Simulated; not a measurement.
**CH₅BrOSi: molecular dynamics (part 1 of 4)**

The run: molecular dynamics of CH₅BrOSi. Method and program: RKS PBE-D4/def2-SVP.

It belongs to a series of runs on one base structure; here: dynamics from the highest image of the converged band. Figures and captions count atoms from 1; the log counts them from 0 in places.

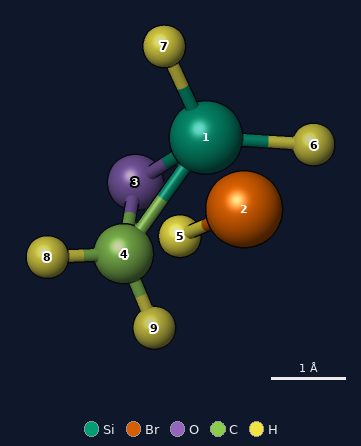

*The input geometry (ball-and-stick view, seen at a tilt; atoms are numbered from 1 in the order of the input).*

Input:
```yaml
crystal:
  periodic: [false, false, false]
  atoms:
    - { symbol: Si, position_ang: [-0.215896, 0.821726, 0.495051] }
    - { symbol: Br, position_ang: [0.388102, 1.038969, -2.292796] }
    - { symbol: O, position_ang: [-0.284633, -0.516966, 1.542061] }
    - { symbol: C, position_ang: [0.080275, -1.079025, 0.245909] }
    - { symbol: H, position_ang: [0.239648, -0.108171, -1.009459] }
    - { symbol: H, position_ang: [-1.556001, 1.400091, 0.210525] }
    - { symbol: H, position_ang: [0.939963, 1.714292, 0.775426] }
    - { symbol: H, position_ang: [1.098733, -1.51977, 0.218922] }
    - { symbol: H, position_ang: [-0.690392, -1.751147, -0.185637] }
basis:
  gaussian: { orbitals: def2-SVP }
hamiltonian:
  xc: pbe
  dispersion: d4
md:
  timestep: 0.5
  n_steps: 200
  ensemble: nve
  temperature: 100.0
  initial_velocities: maxwell_boltzmann
  seed: 7449
```

Run as:
```bash
dft run input.yaml --threads 2 --pin off --max-ram 3072MiB --backend cpu --events-out ev --progress --plain --runs-dir out
```

Output:
```
Engine: dft, aarch64-unknown-linux-gnu
Functional definition: PBE
  parameter kappa = 0.804
  parameter beta = 0.06672455060314922
  exchange = pbe_x(kappa = kappa, mu = beta*pi^2/3)
  correlation = pbe_c(beta = beta)
1132 factors; their error is unknown
mean field evaluation 1: about -81050.6192 eV, gradient 5.1e1 eV
mean field evaluation 2: about -81014.6576 eV, gradient 1.4e2 eV
mean field evaluation 4: about -81056.1557 eV, gradient 1.4e1 eV
mean field evaluation 8: about -81056.5774 eV, gradient 2.4e-1 eV
mean field evaluation 16: about -81056.4766 eV, gradient 1.3e-4 eV
mean field -81056.47663323 eV, -2978.7705742182 hartree, gradient 3.5e-5 eV, S^2 0.000000; 0 other end points of the search recorded, 0 dependent functions left out
the calculation of the forces begins
reference -81056.47666637 eV, -2978.7705754359 hartree; 34, 34 occupied and 69, 69 virtual orbitals, 1132 factors
md step     0: t =     0.00 fs  T =   100.0 K  F+E_penalty+E_count = -81056.67054069 eV  E_kin = 0.090482 eV  conserved = -81056.58005869 eV  (28 SCF iters)
these checks for a lower state are left out or cut short: starts, cluster_reference, orbital_swaps, neighbouring_geometries, increment
1132 factors; their error is unknown
mean field -81056.47552429 eV, -2978.7705334654 hartree, gradient 8.3e-6 eV, S^2 0.000000; 0 other end points of the search recorded, 0 dependent functions left out
the calculation of the forces begins
reference -81056.47555742 eV, -2978.7705346828 hartree; 34, 34 occupied and 69, 69 virtual orbitals, 1132 factors
md step     1: t =     0.50 fs  T =    98.9 K  F+E_penalty+E_count = -81056.66948774 eV  E_kin = 0.089443 eV  conserved = -81056.58004473 eV  (32 SCF iters)
[... from here on the SCF iterations and repeated set-up lines of each step are left out, up to the last step ...]
md step     2: t =     1.00 fs  T =    95.8 K  F+E_penalty+E_count = -81056.66670734 eV  E_kin = 0.086699 eV  conserved = -81056.58000803 eV  (32 SCF iters)
md step     3: t =     1.50 fs  T =    91.5 K  F+E_penalty+E_count = -81056.66277771 eV  E_kin = 0.082818 eV  conserved = -81056.57995998 eV  (32 SCF iters)
md step     4: t =     2.00 fs  T =    86.8 K  F+E_penalty+E_count = -81056.65846350 eV  E_kin = 0.078550 eV  conserved = -81056.57991304 eV  (32 SCF iters)
md step     5: t =     2.50 fs  T =    82.5 K  F+E_penalty+E_count = -81056.65451678 eV  E_kin = 0.074638 eV  conserved = -81056.57987888 eV  (32 SCF iters)
md step     6: t =     3.00 fs  T =    79.2 K  F+E_penalty+E_count = -81056.65149635 eV  E_kin = 0.071632 eV  conserved = -81056.57986410 eV  (32 SCF iters)
md step     7: t =     3.50 fs  T =    77.1 K  F+E_penalty+E_count = -81056.64965074 eV  E_kin = 0.069778 eV  conserved = -81056.57987255 eV  (31 SCF iters)
md step     8: t =     4.00 fs  T =    76.2 K  F+E_penalty+E_count = -81056.64887272 eV  E_kin = 0.068973 eV  conserved = -81056.57990004 eV  (32 SCF iters)
md step     9: t =     4.50 fs  T =    76.0 K  F+E_penalty+E_count = -81056.64874933 eV  E_kin = 0.068810 eV  conserved = -81056.57993925 eV  (31 SCF iters)
md step    10: t =     5.00 fs  T =    75.9 K  F+E_penalty+E_count = -81056.64868184 eV  E_kin = 0.068703 eV  conserved = -81056.57997905 eV  (31 SCF iters)
md step    11: t =     5.50 fs  T =    75.2 K  F+E_penalty+E_count = -81056.64806098 eV  E_kin = 0.068052 eV  conserved = -81056.58000921 eV  (31 SCF iters)
md step    12: t =     6.00 fs  T =    73.4 K  F+E_penalty+E_count = -81056.64644549 eV  E_kin = 0.066426 eV  conserved = -81056.58001955 eV  (31 SCF iters)
md step    13: t =     6.50 fs  T =    70.4 K  F+E_penalty+E_count = -81056.64370670 eV  E_kin = 0.063700 eV  conserved = -81056.58000650 eV  (31 SCF iters)
md step    14: t =     7.00 fs  T =    66.4 K  F+E_penalty+E_count = -81056.64007968 eV  E_kin = 0.060105 eV  conserved = -81056.57997438 eV  (31 SCF iters)
md step    15: t =     7.50 fs  T =    62.1 K  F+E_penalty+E_count = -81056.63609772 eV  E_kin = 0.056164 eV  conserved = -81056.57993364 eV  (31 SCF iters)
md step    16: t =     8.00 fs  T =    58.1 K  F+E_penalty+E_count = -81056.63242546 eV  E_kin = 0.052527 eV  conserved = -81056.57989804 eV  (31 SCF iters)
md step    17: t =     8.50 fs  T =    55.0 K  F+E_penalty+E_count = -81056.62964380 eV  E_kin = 0.049765 eV  conserved = -81056.57987898 eV  (30 SCF iters)
md step    18: t =     9.00 fs  T =    53.3 K  F+E_penalty+E_count = -81056.62807108 eV  E_kin = 0.048190 eV  conserved = -81056.57988151 eV  (31 SCF iters)
md step    19: t =     9.50 fs  T =    52.8 K  F+E_penalty+E_count = -81056.62768872 eV  E_kin = 0.047787 eV  conserved = -81056.57990144 eV  (31 SCF iters)
md step    20: t =    10.00 fs  T =    53.4 K  F+E_penalty+E_count = -81056.62820134 eV  E_kin = 0.048273 eV  conserved = -81056.57992831 eV  (31 SCF iters)
md step    21: t =    10.50 fs  T =    54.4 K  F+E_penalty+E_count = -81056.62919599 eV  E_kin = 0.049245 eV  conserved = -81056.57995055 eV  (31 SCF iters)
md step    22: t =    11.00 fs  T =    55.7 K  F+E_penalty+E_count = -81056.63032661 eV  E_kin = 0.050367 eV  conserved = -81056.57995936 eV  (31 SCF iters)
md step    23: t =    11.50 fs  T =    56.9 K  F+E_penalty+E_count = -81056.63145087 eV  E_kin = 0.051499 eV  conserved = -81056.57995225 eV  (31 SCF iters)
md step    24: t =    12.00 fs  T =    58.3 K  F+E_penalty+E_count = -81056.63267129 eV  E_kin = 0.052738 eV  conserved = -81056.57993322 eV  (31 SCF iters)
md step    25: t =    12.50 fs  T =    60.1 K  F+E_penalty+E_count = -81056.63427831 eV  E_kin = 0.054368 eV  conserved = -81056.57991017 eV  (31 SCF iters)
md step    26: t =    13.00 fs  T =    62.7 K  F+E_penalty+E_count = -81056.63662807 eV  E_kin = 0.056736 eV  conserved = -81056.57989218 eV  (31 SCF iters)
md step    27: t =    13.50 fs  T =    66.4 K  F+E_penalty+E_count = -81056.64000019 eV  E_kin = 0.060114 eV  conserved = -81056.57988654 eV  (31 SCF iters)
md step    28: t =    14.00 fs  T =    71.4 K  F+E_penalty+E_count = -81056.64447959 eV  E_kin = 0.064582 eV  conserved = -81056.57989765 eV  (31 SCF iters)
md step    29: t =    14.50 fs  T =    77.3 K  F+E_penalty+E_count = -81056.64988952 eV  E_kin = 0.069964 eV  conserved = -81056.57992519 eV  (32 SCF iters)
md step    30: t =    15.00 fs  T =    83.8 K  F+E_penalty+E_count = -81056.65579272 eV  E_kin = 0.075828 eV  conserved = -81056.57996500 eV  (32 SCF iters)
md step    31: t =    15.50 fs  T =    90.1 K  F+E_penalty+E_count = -81056.66155816 eV  E_kin = 0.081549 eV  conserved = -81056.58000927 eV  (32 SCF iters)
md step    32: t =    16.00 fs  T =    95.5 K  F+E_penalty+E_count = -81056.66648475 eV  E_kin = 0.086437 eV  conserved = -81056.58004815 eV  (32 SCF iters)
md step    33: t =    16.50 fs  T =    99.3 K  F+E_penalty+E_count = -81056.66995997 eV  E_kin = 0.089889 eV  conserved = -81056.58007135 eV  (33 SCF iters)
md step    34: t =    17.00 fs  T =   101.2 K  F+E_penalty+E_count = -81056.67162244 eV  E_kin = 0.091552 eV  conserved = -81056.58007082 eV  (33 SCF iters)
md step    35: t =    17.50 fs  T =   101.1 K  F+E_penalty+E_count = -81056.67148689 eV  E_kin = 0.091443 eV  conserved = -81056.58004375 eV  (33 SCF iters)
md step    36: t =    18.00 fs  T =    99.5 K  F+E_penalty+E_count = -81056.66998711 eV  E_kin = 0.089992 eV  conserved = -81056.57999517 eV  (30 SCF iters)
md step    37: t =    18.50 fs  T =    97.2 K  F+E_penalty+E_count = -81056.66790171 eV  E_kin = 0.087966 eV  conserved = -81056.57993535 eV  (33 SCF iters)
md step    38: t =    19.00 fs  T =    95.4 K  F+E_penalty+E_count = -81056.66617205 eV  E_kin = 0.086291 eV  conserved = -81056.57988147 eV  (33 SCF iters)
md step    39: t =    19.50 fs  T =    94.8 K  F+E_penalty+E_count = -81056.66564225 eV  E_kin = 0.085793 eV  conserved = -81056.57984963 eV  (33 SCF iters)
md step    40: t =    20.00 fs  T =    96.1 K  F+E_penalty+E_count = -81056.66681223 eV  E_kin = 0.086964 eV  conserved = -81056.57984824 eV  (33 SCF iters)
md step    41: t =    20.50 fs  T =    99.3 K  F+E_penalty+E_count = -81056.66969641 eV  E_kin = 0.089819 eV  conserved = -81056.57987780 eV  (32 SCF iters)
md step    42: t =    21.00 fs  T =   103.8 K  F+E_penalty+E_count = -81056.67383312 eV  E_kin = 0.093906 eV  conserved = -81056.57992686 eV  (33 SCF iters)
md step    43: t =    21.50 fs  T =   108.8 K  F+E_penalty+E_count = -81056.67845377 eV  E_kin = 0.098475 eV  conserved = -81056.57997908 eV  (33 SCF iters)
md step    44: t =    22.00 fs  T =   113.5 K  F+E_penalty+E_count = -81056.68273549 eV  E_kin = 0.102717 eV  conserved = -81056.58001882 eV  (33 SCF iters)
md step    45: t =    22.50 fs  T =   117.2 K  F+E_penalty+E_count = -81056.68604609 eV  E_kin = 0.106010 eV  conserved = -81056.58003601 eV  (33 SCF iters)
md step    46: t =    23.00 fs  T =   119.4 K  F+E_penalty+E_count = -81056.68810242 eV  E_kin = 0.108073 eV  conserved = -81056.58002929 eV  (32 SCF iters)
md step    47: t =    23.50 fs  T =   120.5 K  F+E_penalty+E_count = -81056.68900143 eV  E_kin = 0.108998 eV  conserved = -81056.58000385 eV  (32 SCF iters)
md step    48: t =    24.00 fs  T =   120.7 K  F+E_penalty+E_count = -81056.68913865 eV  E_kin = 0.109168 eV  conserved = -81056.57997017 eV  (32 SCF iters)
md step    49: t =    24.50 fs  T =   120.6 K  F+E_penalty+E_count = -81056.68904974 eV  E_kin = 0.109111 eV  conserved = -81056.57993881 eV  (31 SCF iters)
md step    50: t =    25.00 fs  T =   120.8 K  F+E_penalty+E_count = -81056.68923561 eV  E_kin = 0.109316 eV  conserved = -81056.57991949 eV  (31 SCF iters)
md step    51: t =    25.50 fs  T =   121.7 K  F+E_penalty+E_count = -81056.69001227 eV  E_kin = 0.110095 eV  conserved = -81056.57991753 eV  (32 SCF iters)
md step    52: t =    26.00 fs  T =   123.2 K  F+E_penalty+E_count = -81056.69142581 eV  E_kin = 0.111493 eV  conserved = -81056.57993305 eV  (32 SCF iters)
md step    53: t =    26.50 fs  T =   125.2 K  F+E_penalty+E_count = -81056.69324866 eV  E_kin = 0.113288 eV  conserved = -81056.57996103 eV  (32 SCF iters)
md step    54: t =    27.00 fs  T =   127.2 K  F+E_penalty+E_count = -81056.69505843 eV  E_kin = 0.115066 eV  conserved = -81056.57999246 eV  (32 SCF iters)
md step    55: t =    27.50 fs  T =   128.6 K  F+E_penalty+E_count = -81056.69638175 eV  E_kin = 0.116366 eV  conserved = -81056.58001607 eV  (29 SCF iters)
md step    56: t =    28.00 fs  T =   129.1 K  F+E_penalty+E_count = -81056.69686986 eV  E_kin = 0.116848 eV  conserved = -81056.58002146 eV  (31 SCF iters)
md step    57: t =    28.50 fs  T =   128.7 K  F+E_penalty+E_count = -81056.69645739 eV  E_kin = 0.116454 eV  conserved = -81056.58000343 eV  (32 SCF iters)
md step    58: t =    29.00 fs  T =   127.6 K  F+E_penalty+E_count = -81056.69544711 eV  E_kin = 0.115484 eV  conserved = -81056.57996337 eV  (31 SCF iters)
md step    59: t =    29.50 fs  T =   126.6 K  F+E_penalty+E_count = -81056.69448217 eV  E_kin = 0.114571 eV  conserved = -81056.57991108 eV  (32 SCF iters)
md step    60: t =    30.00 fs  T =   126.6 K  F+E_penalty+E_count = -81056.69439077 eV  E_kin = 0.114528 eV  conserved = -81056.57986231 eV  (32 SCF iters)
md step    61: t =    30.50 fs  T =   128.3 K  F+E_penalty+E_count = -81056.69594028 eV  E_kin = 0.116106 eV  conserved = -81056.57983397 eV  (33 SCF iters)
md step    62: t =    31.00 fs  T =   132.3 K  F+E_penalty+E_count = -81056.69957869 eV  E_kin = 0.119742 eV  conserved = -81056.57983662 eV  (33 SCF iters)
md step    63: t =    31.50 fs  T =   138.6 K  F+E_penalty+E_count = -81056.70526487 eV  E_kin = 0.125393 eV  conserved = -81056.57987174 eV  (33 SCF iters)
md step    64: t =    32.00 fs  T =   146.5 K  F+E_penalty+E_count = -81056.71245204 eV  E_kin = 0.132523 eV  conserved = -81056.57992873 eV  (33 SCF iters)
md step    65: t =    32.50 fs  T =   155.0 K  F+E_penalty+E_count = -81056.72024315 eV  E_kin = 0.140252 eV  conserved = -81056.57999097 eV  (33 SCF iters)
md step    66: t =    33.00 fs  T =   163.1 K  F+E_penalty+E_count = -81056.72765277 eV  E_kin = 0.147612 eV  conserved = -81056.58004106 eV  (33 SCF iters)
md step    67: t =    33.50 fs  T =   170.0 K  F+E_penalty+E_count = -81056.73388184 eV  E_kin = 0.153816 eV  conserved = -81056.58006605 eV  (31 SCF iters)
md step    68: t =    34.00 fs  T =   175.1 K  F+E_penalty+E_count = -81056.73851557 eV  E_kin = 0.158453 eV  conserved = -81056.58006234 eV  (31 SCF iters)
md step    69: t =    34.50 fs  T =   178.5 K  F+E_penalty+E_count = -81056.74158766 eV  E_kin = 0.161553 eV  conserved = -81056.58003446 eV  (31 SCF iters)
md step    70: t =    35.00 fs  T =   180.7 K  F+E_penalty+E_count = -81056.74351550 eV  E_kin = 0.163523 eV  conserved = -81056.57999254 eV  (32 SCF iters)
md step    71: t =    35.50 fs  T =   182.4 K  F+E_penalty+E_count = -81056.74494385 eV  E_kin = 0.164995 eV  conserved = -81056.57994880 eV  (33 SCF iters)
md step    72: t =    36.00 fs  T =   184.2 K  F+E_penalty+E_count = -81056.74655306 eV  E_kin = 0.166639 eV  conserved = -81056.57991423 eV  (33 SCF iters)
md step    73: t =    36.50 fs  T =   186.8 K  F+E_penalty+E_count = -81056.74888448 eV  E_kin = 0.168988 eV  conserved = -81056.57989620 eV  (32 SCF iters)
md step    74: t =    37.00 fs  T =   190.5 K  F+E_penalty+E_count = -81056.75222167 eV  E_kin = 0.172324 eV  conserved = -81056.57989737 eV  (29 SCF iters)
md step    75: t =    37.50 fs  T =   195.2 K  F+E_penalty+E_count = -81056.75654791 eV  E_kin = 0.176633 eV  conserved = -81056.57991527 eV  (33 SCF iters)
md step    76: t =    38.00 fs  T =   200.7 K  F+E_penalty+E_count = -81056.76158470 eV  E_kin = 0.181642 eV  conserved = -81056.57994297 eV  (33 SCF iters)
md step    77: t =    38.50 fs  T =   206.6 K  F+E_penalty+E_count = -81056.76690033 eV  E_kin = 0.186930 eV  conserved = -81056.57997083 eV  (33 SCF iters)
md step    78: t =    39.00 fs  T =   212.3 K  F+E_penalty+E_count = -81056.77206204 eV  E_kin = 0.192073 eV  conserved = -81056.57998897 eV  (33 SCF iters)
md step    79: t =    39.50 fs  T =   217.5 K  F+E_penalty+E_count = -81056.77679196 eV  E_kin = 0.196802 eV  conserved = -81056.57999015 eV  (32 SCF iters)
md step    80: t =    40.00 fs  T =   222.3 K  F+E_penalty+E_count = -81056.78107880 eV  E_kin = 0.201106 eV  conserved = -81056.57997282 eV  (32 SCF iters)
md step    81: t =    40.50 fs  T =   226.8 K  F+E_penalty+E_count = -81056.78519891 eV  E_kin = 0.205256 eV  conserved = -81056.57994284 eV  (32 SCF iters)
md step    82: t =    41.00 fs  T =   231.8 K  F+E_penalty+E_count = -81056.78962291 eV  E_kin = 0.209710 eV  conserved = -81056.57991244 eV  (32 SCF iters)
md step    83: t =    41.50 fs  T =   237.5 K  F+E_penalty+E_count = -81056.79482461 eV  E_kin = 0.214928 eV  conserved = -81056.57989640 eV  (32 SCF iters)
md step    84: t =    42.00 fs  T =   244.4 K  F+E_penalty+E_count = -81056.80105379 eV  E_kin = 0.221148 eV  conserved = -81056.57990585 eV  (32 SCF iters)
md step    85: t =    42.50 fs  T =   252.2 K  F+E_penalty+E_count = -81056.80816521 eV  E_kin = 0.228222 eV  conserved = -81056.57994333 eV  (32 SCF iters)
md step    86: t =    43.00 fs  T =   260.4 K  F+E_penalty+E_count = -81056.81558309 eV  E_kin = 0.235583 eV  conserved = -81056.58000020 eV  (31 SCF iters)
md step    87: t =    43.50 fs  T =   267.9 K  F+E_penalty+E_count = -81056.82243367 eV  E_kin = 0.242374 eV  conserved = -81056.58005995 eV  (32 SCF iters)
md step    88: t =    44.00 fs  T =   273.8 K  F+E_penalty+E_count = -81056.82780311 eV  E_kin = 0.247700 eV  conserved = -81056.58010297 eV  (32 SCF iters)
md step    89: t =    44.50 fs  T =   277.3 K  F+E_penalty+E_count = -81056.83103306 eV  E_kin = 0.250918 eV  conserved = -81056.58011515 eV  (32 SCF iters)
md step    90: t =    45.00 fs  T =   278.3 K  F+E_penalty+E_count = -81056.83194317 eV  E_kin = 0.251852 eV  conserved = -81056.58009135 eV  (32 SCF iters)
md step    91: t =    45.50 fs  T =   277.3 K  F+E_penalty+E_count = -81056.83091169 eV  E_kin = 0.250875 eV  conserved = -81056.58003714 eV  (31 SCF iters)
md step    92: t =    46.00 fs  T =   275.0 K  F+E_penalty+E_count = -81056.82879173 eV  E_kin = 0.248825 eV  conserved = -81056.57996627 eV  (31 SCF iters)
md step    93: t =    46.50 fs  T =   272.8 K  F+E_penalty+E_count = -81056.82669707 eV  E_kin = 0.246801 eV  conserved = -81056.57989650 eV  (28 SCF iters)
md step    94: t =    47.00 fs  T =   271.7 K  F+E_penalty+E_count = -81056.82572358 eV  E_kin = 0.245878 eV  conserved = -81056.57984515 eV  (32 SCF iters)
md step    95: t =    47.50 fs  T =   272.8 K  F+E_penalty+E_count = -81056.82668131 eV  E_kin = 0.246857 eV  conserved = -81056.57982468 eV  (32 SCF iters)
md step    96: t =    48.00 fs  T =   276.4 K  F+E_penalty+E_count = -81056.82990130 eV  E_kin = 0.250063 eV  conserved = -81056.57983845 eV  (32 SCF iters)
md step    97: t =    48.50 fs  T =   282.1 K  F+E_penalty+E_count = -81056.83516513 eV  E_kin = 0.255281 eV  conserved = -81056.57988372 eV  (31 SCF iters)
md step    98: t =    49.00 fs  T =   289.3 K  F+E_penalty+E_count = -81056.84175688 eV  E_kin = 0.261807 eV  conserved = -81056.57994964 eV  (32 SCF iters)
md step    99: t =    49.50 fs  T =   296.9 K  F+E_penalty+E_count = -81056.84863348 eV  E_kin = 0.268613 eV  conserved = -81056.58002075 eV  (32 SCF iters)
md step   100: t =    50.00 fs  T =   303.5 K  F+E_penalty+E_count = -81056.85466950 eV  E_kin = 0.274589 eV  conserved = -81056.58008009 eV  (32 SCF iters)
md step   101: t =    50.50 fs  T =   308.1 K  F+E_penalty+E_count = -81056.85892435 eV  E_kin = 0.278812 eV  conserved = -81056.58011261 eV  (32 SCF iters)
md step   102: t =    51.00 fs  T =   310.3 K  F+E_penalty+E_count = -81056.86087243 eV  E_kin = 0.280761 eV  conserved = -81056.58011140 eV  (32 SCF iters)
md step   103: t =    51.50 fs  T =   310.0 K  F+E_penalty+E_count = -81056.86052678 eV  E_kin = 0.280450 eV  conserved = -81056.58007666 eV  (32 SCF iters)
md step   104: t =    52.00 fs  T =   307.7 K  F+E_penalty+E_count = -81056.85842698 eV  E_kin = 0.278408 eV  conserved = -81056.58001871 eV  (32 SCF iters)
md step   105: t =    52.50 fs  T =   304.5 K  F+E_penalty+E_count = -81056.85547597 eV  E_kin = 0.275521 eV  conserved = -81056.57995462 eV  (32 SCF iters)
md step   106: t =    53.00 fs  T =   301.5 K  F+E_penalty+E_count = -81056.85267393 eV  E_kin = 0.272771 eV  conserved = -81056.57990253 eV  (31 SCF iters)
md step   107: t =    53.50 fs  T =   299.5 K  F+E_penalty+E_count = -81056.85083570 eV  E_kin = 0.270960 eV  conserved = -81056.57987527 eV  (32 SCF iters)
md step   108: t =    54.00 fs  T =   299.0 K  F+E_penalty+E_count = -81056.85039071 eV  E_kin = 0.270514 eV  conserved = -81056.57987637 eV  (32 SCF iters)
md step   109: t =    54.50 fs  T =   300.0 K  F+E_penalty+E_count = -81056.85133118 eV  E_kin = 0.271433 eV  conserved = -81056.57989824 eV  (32 SCF iters)
md step   110: t =    55.00 fs  T =   302.1 K  F+E_penalty+E_count = -81056.85331821 eV  E_kin = 0.273390 eV  conserved = -81056.57992820 eV  (31 SCF iters)
```

The PBE-D4/def2-SVP dynamics run behind this (9 atoms in its input) took 5 min of wall time on 2 threads of Arm Neoverse V2, with a peak memory of 0.14 GiB. The host was shared, and the program was a development build.
